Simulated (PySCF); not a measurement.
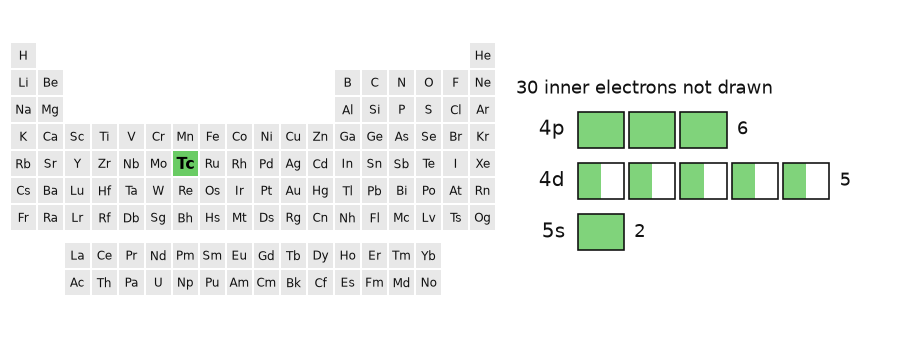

Left, the place of technetium in the periodic table; right, the outer shells of the nominal configuration: a box for each of the 2l + 1 orbitals, shaded by the share of the shell that is filled, with the electron count at the right.

# Atomic calculation, with input and output: Tc

Tc, configuration 1s2 2s2 2p6 3s2 3p6 3d10 4s2 4p6 4d5 5s2, multiplicity 6. Computed at this level: unrestricted LDA, dyall-av2z, non-relativistic, point nucleus (PySCF).

### Summary

```tsv
quantity	value
outcome	converged
total energy	−4202.3159 hartree
kinetic energy	4199.4816 hartree
⟨S²⟩	8.763
SCF iterations	6
hardware	1 CPU thread, shared host
CPU time	3.2 s (integrals apart)
```

### Notes

The driver held the occupations shell by shell, and empty d levels lie below the filled 5s. The script shown fixes the counts by irreducible representation only, so by itself it can fall to another configuration. Relativity is left out, which matters for an atom this heavy.

### The input
```python
from pyscf import gto, scf, dft, mp, cc
import basis_set_exchange as bse
mol = gto.M(atom="Tc 0 0 0", charge=0, spin=5, symmetry="D2h",
            basis=gto.basis.parse(bse.get_basis("dyall-av2z", elements=["Tc"], fmt="nwchem")))
mf = dft.UKS(mol, xc="LDA,VWN")
mf.irrep_nelec = {'Ag': (9, 7), 'B1g': (2, 1), 'B2g': (2, 1), 'B3g': (2, 1), 'B1u': (3, 3), 'B2u': (3, 3), 'B3u': (3, 3)}
mf.kernel()
```

The script is an equivalent of what the driver set up; the driver started from orbitals of its own, so the log can be shorter than this script's would be, and it computed the properties (radii, ⟨L²⟩, response) afterwards. It held the occupations shell by shell, which the script's counts by irreducible representation don't always enforce.

### Output (extracts)
```
damping factor = 0
level_shift factor = 0
DIIS = <class 'pyscf.scf.diis.CDIIS'>
diis_start_cycle = 1
diis_space = 10
diis_damp = 0
SCF conv_tol = 1e-09
SCF conv_tol_grad = None
number electrons alpha = 24  beta = 19
XC functionals = LDA,VWN
    P. A. M. Dirac.,  Math. Proc. Cambridge Philos. Soc. 26, 376 (1930)
    F. Bloch.,  Z. Phys. 57, 545 (1929)
    S. H. Vosko, L. Wilk, and M. Nusair.,  Can. J. Phys. 58, 1200 (1980)
cycle= 1 E= -4202.31574925424  delta_E= -0.0524  |g|= 0.073  |ddm|= 0.604
cycle= 2 E= -4202.31580594928  delta_E= -5.67e-05  |g|= 0.0452  |ddm|= 0.0315
cycle= 3 E= -4202.31589358105  delta_E= -8.76e-05  |g|= 0.00878  |ddm|= 0.0185
cycle= 4 E= -4202.31590458  delta_E= -1.1e-05  |g|= 0.00347  |ddm|= 0.012
cycle= 5 E= -4202.31590785493  delta_E= -3.27e-06  |g|= 1.81e-05  |ddm|= 0.00415
cycle= 6 E= -4202.31590785509  delta_E= -1.56e-10  |g|= 2.57e-06  |ddm|= 7.83e-05
converged SCF energy = -4202.31590785509  <S^2> = 8.762953  2S+1 = 6.0043161
```

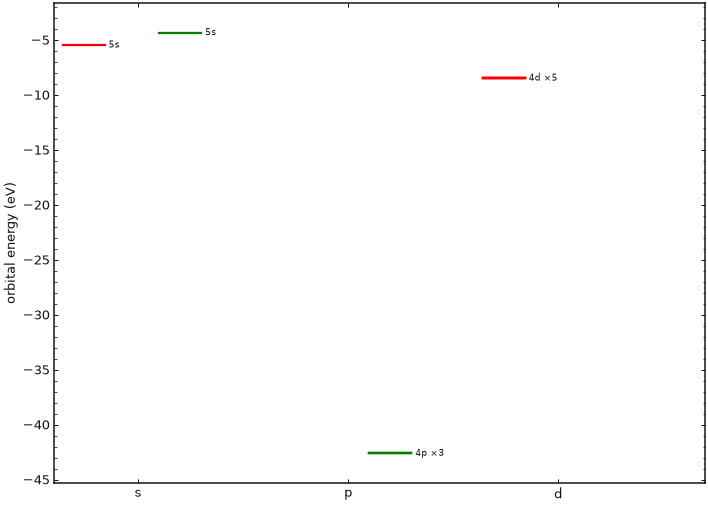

Orbital energies of the mean field, from the top down to −42.6 eV, by angular momentum, α spin at the left of each column and β at the right; ×n counts the orbitals under one label. Empty levels that the record names by l alone aren't drawn. The highest filled orbital is 5s β at −4.34 eV, the lowest empty one d β at −5.45 eV.
